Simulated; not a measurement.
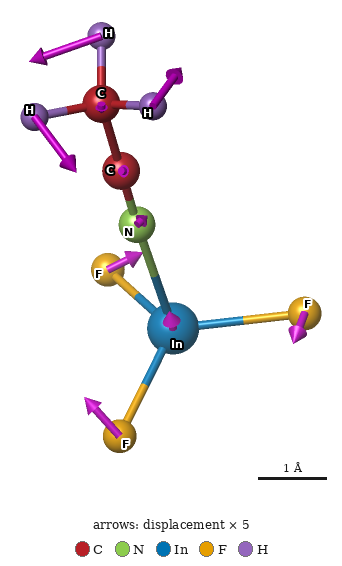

A relaxation of C2H3F3InN. The starting structure is drawn; purple arrows show the displacements, 5 times their true length. The two geometries are superimposed by the best rigid fit.

The picture is a ball-and-stick view, seen from a free direction.

The start comes from PBE-D4/def2-SVP.

The calculation used RKS PBE0-D4/def2-TZVP. (force threshold 0.005 eV/Å; at most 150 steps)

Q: What happened in the run?

A: The energy falls by 2.29 kcal/mol in 21 accepted moves (22 points after the start). Largest force component: 1.9 eV/Å at the start, 0.0027 eV/Å at the end. The line search rejected the trial step at point 18 of the run, counted from 0. The forces were under the threshold at step 3 (counted from 0), but the run went on from there. The largest moves after the best rigid fit, 0.23 Å, are those of H atoms. Largest moves by element: H 0.23 Å, F 0.16 Å, In 0.07 Å, N 0.05 Å, C 0.03 Å. Some distances before and after: In–N 2.340 → 2.263 Å, F–In 1.973 → 1.941 Å, C–N 1.165 → 1.143 Å, C–H 1.108 → 1.091 Å. Among the angles between lasting bonds that change: C–N–In 177.6° → 179.8°.

Cost: the PBE0-D4/def2-TZVP relaxation behind this (10 atoms in its input) took 2.1 min on 4 threads of Arm Neoverse V2. Launch command: `dft run in.yaml --threads 4 --pin off --events-out ev --progress --plain --max-ram 11315MiB`. The host was shared, and the program was a development build.
